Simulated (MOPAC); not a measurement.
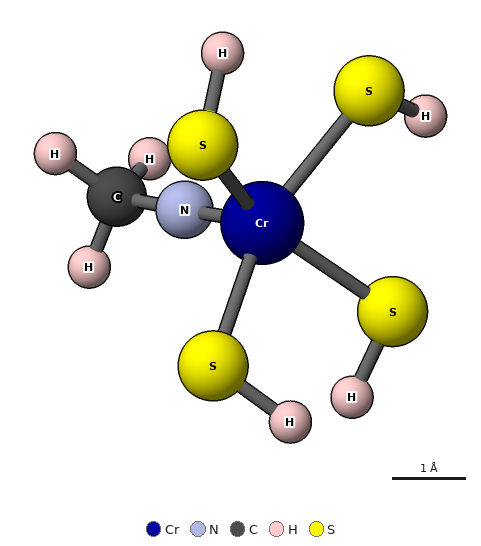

Figure 1. The structure (ball-and-stick view, seen at a tilt). Sticks mark near contacts.

# Energy and gradient calculation of CH7CrNS4 (charge −1)

- system: CH7CrNS4, charge −1, multiplicity 2
- method: PM6-D3H4, unrestricted, dispersion D3H4 (MOPAC 23.2.5)

The geometry comes from this level: GFN2-xTB.

**Output**
```
MOPAC v23.2.5
PM6-D3H4 CALCULATION RESULTS

 *  PM6-D3H4   - CORRECT DISPERSION AND HYDROGEN BOND TERMS USING THE D3H4 METHOD
 *  DOUBLET    - SPIN STATE DEFINED AS A DOUBLET
 *  UHF        - UNRESTRICTED HARTREE-FOCK CALCULATION
 *
 *
 *
 *                 CHARGE ON SYSTEM = -1
 *
 *
 *
 *  1SCF       - DO 1 SCF AND THEN STOP
 *  THREADS=1  - MULTI-THREADING NOT USED
 *  SCFCRT     - DEFAULT SCF CRITERION REPLACED BY    1.00
 *  AUX        - OUTPUT AUXILIARY INFORMATION
 *  GRADIENTS  - ALL GRADIENTS TO BE PRINTED
 *  DISP       - PRINT DISPERSION AND HYDROGEN BOND ENERGIES
 *  PL         - MONITOR CONVERGENCE IN DENSITY MATRIX
CHARGE=-1 1SCF SCFCRT=1 PL DOUBLET UHF DISP GRADIENTS PM6-D3H4 AUX(PRECISION=9) THREADS=1
 [Cr(NMe)(SH)4]-, PM6-D3H4
 C[N]=[Cr-]([SH])([SH])([SH])[SH]
   ATOM   CHEMICAL          X               Y               Z
  NUMBER   SYMBOL      (ANGSTROMS)     (ANGSTROMS)     (ANGSTROMS)

     1      Cr          0.07135000  *   0.31251000  *  -0.63661000  *
     2       N          0.00973000  *  -0.04720000  *   0.95806000  *
     3       C         -0.04053000  *  -0.31014000  *   2.31998000  *
     4       H         -0.99548000  *  -0.78794000  *   2.58411000  *
     5       H          0.78044000  *  -0.98220000  *   2.61032000  *
     6       H          0.05372000  *   0.62409000  *   2.89244000  *
     7       S          2.37363000  *   0.22421000  *  -1.19969000  *
     8       H          2.37972000  *  -0.76391000  *  -2.09140000  *
     9       S          0.34975000  *   2.61407000  *  -0.88275000  *
    10       H         -0.88091000  *   3.05987000  *  -0.66299000  *
    11       S         -2.14528000  *   0.71818000  *  -1.30755000  *
    12       H         -2.63937000  *  -0.50786000  *  -1.39325000  *
    13       S         -0.21785000  *  -1.75556000  *  -1.75298000  *
    14       H          0.90108000  *  -2.39812000  *  -1.43769000  *

          CARTESIAN COORDINATES

    NO.       ATOM           X           Y           Z

     1        Cr          0.0713      0.3125     -0.6366
     2         N          0.0097     -0.0472      0.9581
     3         C         -0.0405     -0.3101      2.3200
     4         H         -0.9955     -0.7879      2.5841
     5         H          0.7804     -0.9822      2.6103
     6         H          0.0537      0.6241      2.8924
     7         S          2.3736      0.2242     -1.1997
     8         H          2.3797     -0.7639     -2.0914
     9         S          0.3498      2.6141     -0.8828
    10         H         -0.8809      3.0599     -0.6630
    11         S         -2.1453      0.7182     -1.3075
    12         H         -2.6394     -0.5079     -1.3933
    13         S         -0.2179     -1.7556     -1.7530
    14         H          0.9011     -2.3981     -1.4377

           Empirical Formula: C H7 N Cr S4  =    14 atoms

      MOLECULAR POINT GROUP   :   C1

 DOUBLET STATE CALCULATION

          UHF CALCULATION, NO. OF ALPHA ELECTRONS =   24
                           NO. OF BETA  ELECTRONS =   23
  SCF CRITERION =     1.000
 ITERATION   1 PLS= 0.100E+01 0.000E+00 ENERGY     5322.394082 DELTAE 5222.3940825
 ITERATION   2 PLS= 0.905E+00 0.854E+00 ENERGY      218.547365 DELTAE-5103.8467178
 ITERATION   3 PLS= 0.133E+00 0.138E+00 ENERGY       41.426433 DELTAE -177.1209320
 ITERATION   4 PLS= 0.492E-01 0.620E-01 ENERGY      -14.263644 DELTAE  -55.6900770
 ITERATION   5 PLS= 0.164E-01 0.110E+00 ENERGY      -12.934012 DELTAE    1.3296323
 ITERATION   6 PLS= 0.724E-02 0.104E+00 ENERGY       -7.103982 DELTAE    5.8300302
 ITERATION   7 PLS= 0.826E-02 0.449E-01 ENERGY      -71.304512 DELTAE  -64.2005303
 ITERATION   8 PLS= 0.679E-02 0.484E-01 ENERGY      -28.491276 DELTAE   42.8132360
 ITERATION   9 PLS= 0.506E-02 0.578E-01 ENERGY      -26.852530 DELTAE    1.6387461
 ITERATION  10 PLS= 0.135E-01 0.103E-01 ENERGY      -31.529027 DELTAE   -4.6764970
 ITERATION  11 PLS= 0.691E-02 0.656E-02 ENERGY      -30.870762 DELTAE    0.6582648
 ITERATION  12 PLS= 0.291E-02 0.244E-01 ENERGY      -31.520619 DELTAE   -0.6498565
 ITERATION  13 PLS= 0.534E-02 0.126E-01 ENERGY      -32.623835 DELTAE   -1.1032161
 ITERATION  14 PLS= 0.299E-02 0.101E-01 ENERGY      -32.172727 DELTAE    0.4511076
 ITERATION  15 PLS= 0.635E-02 0.212E-02 ENERGY      -32.234253 DELTAE   -0.0615258
 ITERATION  16 PLS= 0.159E-02 0.381E-02 ENERGY      -32.305524 DELTAE   -0.0712704
 ITERATION  17 PLS= 0.540E-02 0.927E-03 ENERGY      -32.309762 DELTAE   -0.0042388
 ITERATION  18 PLS= 0.121E-02 0.394E-02 ENERGY      -32.332893 DELTAE   -0.0231304
 ITERATION  19 PLS= 0.322E-02 0.143E-02 ENERGY      -32.381155 DELTAE   -0.0482620
 ITERATION  20 PLS= 0.118E-02 0.462E-02 ENERGY      -32.374518 DELTAE    0.0066364
 ITERATION  21 PLS= 0.320E-02 0.886E-03 ENERGY      -32.386196 DELTAE   -0.0116780
 ITERATION  22 PLS= 0.110E-02 0.234E-02 ENERGY      -32.405352 DELTAE   -0.0191556
 ITERATION  23 PLS= 0.328E-02 0.117E-02 ENERGY      -32.405385 DELTAE   -0.0000329

 -------------------------------------------------------------------------------
 CHARGE=-1 1SCF SCFCRT=1 PL DOUBLET UHF DISP GRADIENTS PM6-D3H4 AUX(PRECISION=9) THREADS=1
 [Cr(NMe)(SH)4]-, PM6-D3H4
 C[N]=[Cr-]([SH])([SH])([SH])[SH]

     1SCF WAS SPECIFIED, SO BFGS WAS NOT USED
     SCF FIELD WAS ACHIEVED

                              PM6-D3H4 CALCULATION

          FINAL HEAT OF FORMATION =        -32.41133 KCAL/MOL =    -135.60898 KJ/MOL

          TOTAL ENERGY            =     -29676.97895 KCAL/MOL = ELECTRONIC ENERGY + CORE-CORE REPULSION
          ENERGY OF ATOMS         =      29640.68718 KCAL/MOL
                              SUM =        -36.29177 KCAL/MOL
          DISPERSION ENERGY       =         -1.65572 KCAL/MOL
          H - H CORRECTION ENERGY =          5.53617 KCAL/MOL
                              SUM =        -32.41133 KCAL/MOL = FINAL HEAT OF FORMATION

          TOTAL ENERGY            =      -1286.91561 EV
          ELECTRONIC ENERGY       =      -5366.04599 EV
          CORE-CORE REPULSION     =       4079.13038 EV
          COSMO AREA              =        194.50 SQUARE ANGSTROMS
          COSMO VOLUME            =        210.67 CUBIC ANGSTROMS

          GRADIENT NORM           =        148.34064          =       39.64570 PER ATOM
          IONIZATION POTENTIAL    =          4.532919 EV
          ALPHA SOMO LUMO (EV)    =         -4.533  3.282
          BETA  SOMO LUMO (EV)    =         -4.632  2.848
          NO. OF ALPHA ELECTRONS  =         24
          NO. OF BETA  ELECTRONS  =         23
          MOLECULAR WEIGHT        =        213.3090         POINT GROUP:  C1

          MOLECULAR DIMENSIONS (Angstroms)

            Atom       Atom       Distance
            H    14    H    10     5.79356
            H     4    H     8     5.52820
            H     5    H    12     4.95024

          SCF CALCULATIONS        =          1

          WALL-CLOCK TIME         =      0.078 SECONDS
          COMPUTATION TIME        =      0.075 SECONDS

          LARGEST ATOMIC GRADIENTS

          Atom     Label                     Cartesian Gradients           Cartesian Coordinates       |Gradient|
                                           X          Y          Z        X          Y          Z

             2       N                  -5.165    -23.855    107.968    0.00973   -0.04720    0.95806    110.693
             9       S                  -7.584     41.845     -5.076    0.34975    2.61407   -0.88275     42.828
            11       S                 -38.708     -6.237    -13.522   -2.14528    0.71818   -1.30755     41.474
             7       S                  33.432    -10.009    -20.334    2.37363    0.22421   -1.19969     40.390
            13       S                   8.006    -32.507    -14.335   -0.21785   -1.75556   -1.75298     36.418
             3       C                   1.367      4.894    -26.821   -0.04053   -0.31014    2.31998     27.298
             6       H                  -1.820    -17.876    -13.538    0.05372    0.62409    2.89244     22.497
             5       H                 -15.806     13.391     -7.426    0.78044   -0.98220    2.61032     22.007
             4       H                  18.436      9.637     -6.891   -0.99548   -0.78794    2.58411     21.915
            12       H                  10.025     14.825      1.734   -2.63937   -0.50786   -1.39325     17.980

       FINAL  POINT  AND  DERIVATIVES

   PARAMETER     ATOM    TYPE            VALUE        GRADIENT
      1          1 Cr    CARTESIAN X     0.071350     -1.716440  KCAL/ANGSTROM
      2          1 Cr    CARTESIAN Y     0.312510     -3.372134  KCAL/ANGSTROM
      3          1 Cr    CARTESIAN Z    -0.636610     -6.513351  KCAL/ANGSTROM
      4          2  N    CARTESIAN X     0.009730     -5.164566  KCAL/ANGSTROM
      5          2  N    CARTESIAN Y    -0.047200    -23.855033  KCAL/ANGSTROM
      6          2  N    CARTESIAN Z     0.958060    107.968357  KCAL/ANGSTROM
      7          3  C    CARTESIAN X    -0.040530      1.367129  KCAL/ANGSTROM
      8          3  C    CARTESIAN Y    -0.310140      4.893654  KCAL/ANGSTROM
      9          3  C    CARTESIAN Z     2.319980    -26.820502  KCAL/ANGSTROM
     10          4  H    CARTESIAN X    -0.995480     18.435914  KCAL/ANGSTROM
     11          4  H    CARTESIAN Y    -0.787940      9.637167  KCAL/ANGSTROM
     12          4  H    CARTESIAN Z     2.584110     -6.891403  KCAL/ANGSTROM
     13          5  H    CARTESIAN X     0.780440    -15.805772  KCAL/ANGSTROM
     14          5  H    CARTESIAN Y    -0.982200     13.390861  KCAL/ANGSTROM
     15          5  H    CARTESIAN Z     2.610320     -7.426202  KCAL/ANGSTROM
     16          6  H    CARTESIAN X     0.053720     -1.819812  KCAL/ANGSTROM
     17          6  H    CARTESIAN Y     0.624090    -17.875783  KCAL/ANGSTROM
     18          6  H    CARTESIAN Z     2.892440    -13.537692  KCAL/ANGSTROM
     19          7  S    CARTESIAN X     2.373630     33.431829  KCAL/ANGSTROM
     20          7  S    CARTESIAN Y     0.224210    -10.008594  KCAL/ANGSTROM
     21          7  S    CARTESIAN Z    -1.199690    -20.333705  KCAL/ANGSTROM
     22          8  H    CARTESIAN X     2.379720     -4.297586  KCAL/ANGSTROM
     23          8  H    CARTESIAN Y    -0.763910      7.280891  KCAL/ANGSTROM
     24          8  H    CARTESIAN Z    -2.091400     10.141446  KCAL/ANGSTROM
     25          9  S    CARTESIAN X     0.349750     -7.583826  KCAL/ANGSTROM
     26          9  S    CARTESIAN Y     2.614070     41.844723  KCAL/ANGSTROM
     27          9  S    CARTESIAN Z    -0.882750     -5.075560  KCAL/ANGSTROM
     28         10  H    CARTESIAN X    -0.880910     13.225443  KCAL/ANGSTROM
     29         10  H    CARTESIAN Y     3.059870     -8.762330  KCAL/ANGSTROM
     30         10  H    CARTESIAN Z    -0.662990     -2.556011  KCAL/ANGSTROM
     31         11  S    CARTESIAN X    -2.145280    -38.708150  KCAL/ANGSTROM
     32         11  S    CARTESIAN Y     0.718180     -6.237372  KCAL/ANGSTROM
     33         11  S    CARTESIAN Z    -1.307550    -13.522168  KCAL/ANGSTROM
     34         12  H    CARTESIAN X    -2.639370     10.024847  KCAL/ANGSTROM
     35         12  H    CARTESIAN Y    -0.507860     14.825302  KCAL/ANGSTROM
     36         12  H    CARTESIAN Z    -1.393250      1.733507  KCAL/ANGSTROM
     37         13  S    CARTESIAN X    -0.217850      8.005647  KCAL/ANGSTROM
     38         13  S    CARTESIAN Y    -1.755560    -32.506578  KCAL/ANGSTROM
     39         13  S    CARTESIAN Z    -1.752980    -14.334635  KCAL/ANGSTROM
     40         14  H    CARTESIAN X     0.901080     -9.394658  KCAL/ANGSTROM
     41         14  H    CARTESIAN Y    -2.398120     10.745224  KCAL/ANGSTROM
     42         14  H    CARTESIAN Z    -1.437690     -2.832080  KCAL/ANGSTROM

   ATOM   CHEMICAL          X               Y               Z
  NUMBER   SYMBOL      (ANGSTROMS)     (ANGSTROMS)     (ANGSTROMS)

     1      Cr          0.07135000  *   0.31251000  *  -0.63661000  *
     2       N          0.00973000  *  -0.04720000  *   0.95806000  *
     3       C         -0.04053000  *  -0.31014000  *   2.31998000  *
     4       H         -0.99548000  *  -0.78794000  *   2.58411000  *
     5       H          0.78044000  *  -0.98220000  *   2.61032000  *
     6       H          0.05372000  *   0.62409000  *   2.89244000  *
     7       S          2.37363000  *   0.22421000  *  -1.19969000  *
     8       H          2.37972000  *  -0.76391000  *  -2.09140000  *
     9       S          0.34975000  *   2.61407000  *  -0.88275000  *
    10       H         -0.88091000  *   3.05987000  *  -0.66299000  *
    11       S         -2.14528000  *   0.71818000  *  -1.30755000  *
    12       H         -2.63937000  *  -0.50786000  *  -1.39325000  *
    13       S         -0.21785000  *  -1.75556000  *  -1.75298000  *
    14       H          0.90108000  *  -2.39812000  *  -1.43769000  *

                             CARTESIAN COORDINATES

   1   Cr        0.071350000     0.312510000    -0.636610000
   2    N        0.009730000    -0.047200000     0.958060000
   3    C       -0.040530000    -0.310140000     2.319980000
   4    H       -0.995480000    -0.787940000     2.584110000
   5    H        0.780440000    -0.982200000     2.610320000
   6    H        0.053720000     0.624090000     2.892440000
   7    S        2.373630000     0.224210000    -1.199690000
   8    H        2.379720000    -0.763910000    -2.091400000
   9    S        0.349750000     2.614070000    -0.882750000
  10    H       -0.880910000     3.059870000    -0.662990000
  11    S       -2.145280000     0.718180000    -1.307550000
  12    H       -2.639370000    -0.507860000    -1.393250000
  13    S       -0.217850000    -1.755560000    -1.752980000
  14    H        0.901080000    -2.398120000    -1.437690000

           Empirical Formula: C H7 N Cr S4  =    14 atoms

      MOLECULAR POINT GROUP   :   C1

          ALPHA EIGENVALUES
 -26.93848 -26.07738 -25.81159 -25.50072 -25.33387 -19.65956 -13.01423 -13.01162
 -12.48181 -10.61900  -9.48356  -9.30755  -8.60888  -8.28129  -8.15964  -7.08434
  -6.65309  -6.35172  -5.34820  -4.99257  -4.85736  -4.68614  -4.60756  -4.53292
   3.28208   3.36330   3.61777   3.65467   4.98310   4.99005   5.08724   5.25491
   5.38373   6.42114   6.44164   6.49269   6.50886   6.51633   6.53369   6.54785
   6.56293   6.57533   6.62504   6.62857   6.66936   6.68257   6.71999   6.73666
   6.74769   7.60769   7.61346   7.77230   7.88251   8.00090   8.03567   8.20398
   8.59575   9.77079   9.99066  10.26301

           BETA EIGENVALUES
 -27.32426 -26.16664 -25.91035 -25.59205 -25.40188 -20.06008 -13.15911 -13.15636
 -12.64509 -10.03846  -9.31144  -9.16601  -8.49431  -8.24365  -8.17227  -6.56111
  -6.30669  -5.34203  -5.19704  -5.03444  -4.81305  -4.72336  -4.63209   2.84797
   3.67977   3.82169   3.83639   3.87813   5.12930   5.17654   5.37404   5.48185
   5.68194   6.48427   6.51961   6.52516   6.53823   6.54448   6.55688   6.57181
   6.58661   6.62855   6.64250   6.68325   6.73623   6.75083   6.75444   6.78269
   6.82796   7.57596   7.57989   7.83356   7.89109   8.09530   8.12987   8.30317
   8.55110  10.19416  10.38074  10.43476

              NET ATOMIC CHARGES AND DIPOLE CONTRIBUTIONS

  ATOM NO.   TYPE          CHARGE      No. of ELECS.   s-Pop       p-Pop       d-Pop
    1         Cr           1.273312        4.7267     0.21460     0.21387     4.29821
    2          N          -0.243032        5.2430     1.60696     3.63607
    3          C          -0.311247        4.3112     1.06993     3.24131
    4          H           0.157933        0.8421     0.84207
    5          H           0.158766        0.8412     0.84123
    6          H           0.158909        0.8411     0.84109
    7          S          -0.749411        6.7494     1.93112     4.71773     0.10057
    8          H           0.195585        0.8044     0.80442
    9          S          -0.701778        6.7018     1.92869     4.66565     0.10744
   10          H           0.191778        0.8082     0.80822
   11          S          -0.742951        6.7430     1.92918     4.71185     0.10192
   12          H           0.198608        0.8014     0.80139
   13          S          -0.771588        6.7716     1.93190     4.73805     0.10164
   14          H           0.185117        0.8149     0.81488
 DIPOLE           X         Y         Z       TOTAL
 POINT-CHG.    -0.859    -3.104     7.480     8.144
 HYBRID         0.195     0.732    -1.158     1.384
 SUM           -0.664    -2.371     6.323     6.786

          ATOMIC ORBITAL ELECTRON POPULATIONS

     Atom    s        px        py        pz      x^2-y^2     xz        z^2       yz        xy
    1 Cr   0.21460   0.07501   0.07539   0.06347   0.87582   0.91630   0.62195   0.84912   1.03502
    2  N   1.60696   1.26702   1.26670   1.10235
    3  C   1.06993   1.15791   1.15132   0.93208
    4  H   0.84207
    5  H   0.84123
    6  H   0.84109
    7  S   1.93112   1.66001   1.49934   1.55838   0.02732   0.00260   0.00479   0.06155   0.00431
    8  H   0.80442
    9  S   1.92869   1.23066   1.54347   1.89152   0.03980   0.00835   0.02123   0.00397   0.03409
   10  H   0.80822
   11  S   1.92918   1.56638   1.24378   1.90169   0.03390   0.00470   0.02209   0.00197   0.03927
   12  H   0.80139
   13  S   1.93190   1.36220   1.55035   1.82550   0.01638   0.01138   0.01601   0.00923   0.04864
   14  H   0.81488

                    (SZ)    =    0.500000
                    (S**2)  =    0.838228

          ATOMIC ORBITAL SPIN POPULATIONS

    Atom   Total    s     px     py     pz   x^2-y^2  xz     z^2    yz     xy
         Atomic
    1 Cr  1.3601  0.020  0.004  0.004  0.002  0.096  0.188  0.076  0.137  0.834
    2  N -0.3646 -0.020 -0.164 -0.157 -0.024
    3  C  0.0240  0.003  0.004  0.004  0.013
    4  H -0.0092 -0.009
    5  H -0.0092 -0.009
    6  H -0.0092 -0.009
    7  S -0.0014  0.001 -0.024 -0.007  0.018  0.003  0.000 -0.000  0.005  0.001
    8  H  0.0128  0.013
    9  S -0.0155  0.001 -0.015 -0.020  0.002  0.003  0.000  0.003  0.000  0.009
   10  H  0.0171  0.017
   11  S -0.0144  0.001 -0.008 -0.013 -0.006  0.001  0.001  0.002  0.001  0.007
   12  H  0.0127  0.013
   13  S -0.0140  0.001 -0.008 -0.008 -0.009  0.001 -0.000  0.001  0.000  0.007
   14  H  0.0107  0.011

 *                    *
 * JOB ENDED NORMALLY *
 *                    *

 TOTAL JOB TIME:             0.09 SECONDS

 == MOPAC DONE ==
```

This output came from the following input.

**The input (calc.mop)**
```
CHARGE=-1 1SCF SCFCRT=1 PL DOUBLET UHF DISP GRADIENTS PM6-D3H4 AUX(PRECISION=9) THREADS=1
[Cr(NMe)(SH)4]-, PM6-D3H4
C[N]=[Cr-]([SH])([SH])([SH])[SH]
Cr     0.071350 +1     0.312510 +1    -0.636610 +1
N      0.009730 +1    -0.047200 +1     0.958060 +1
C     -0.040530 +1    -0.310140 +1     2.319980 +1
H     -0.995480 +1    -0.787940 +1     2.584110 +1
H      0.780440 +1    -0.982200 +1     2.610320 +1
H      0.053720 +1     0.624090 +1     2.892440 +1
S      2.373630 +1     0.224210 +1    -1.199690 +1
H      2.379720 +1    -0.763910 +1    -2.091400 +1
S      0.349750 +1     2.614070 +1    -0.882750 +1
H     -0.880910 +1     3.059870 +1    -0.662990 +1
S     -2.145280 +1     0.718180 +1    -1.307550 +1
H     -2.639370 +1    -0.507860 +1    -1.393250 +1
S     -0.217850 +1    -1.755560 +1    -1.752980 +1
H      0.901080 +1    -2.398120 +1    -1.437690 +1
```

Command:
```bash
mopac calc.mop
```

**Key numbers**

```json
{"quantity": "outcome", "value": "converged"}
{"quantity": "total energy", "value": "−47.293276 hartree"}
{"quantity": "dispersion energy", "value": "−0.002639 hartree"}
{"quantity": "heat of formation", "value": "−32.41 kcal/mol"}
{"quantity": "basis functions", "value": "60"}
{"quantity": "largest force", "value": "4.800 eV/Å"}
{"quantity": "⟨S²⟩", "value": "0.838"}
{"quantity": "hardware", "value": "1 thread of Arm Neoverse N1, 98 GiB of memory available, shared host"}
{"quantity": "peak memory", "value": "0.074 GiB"}
```

These settings are looser than, or depart from, a standard set-up, so the numbers are not reference values for this system. ⟨S²⟩ is 0.84 against 0.75 for a pure state: the solution is spin-contaminated. MOPAC's energies along a path are heats of formation.
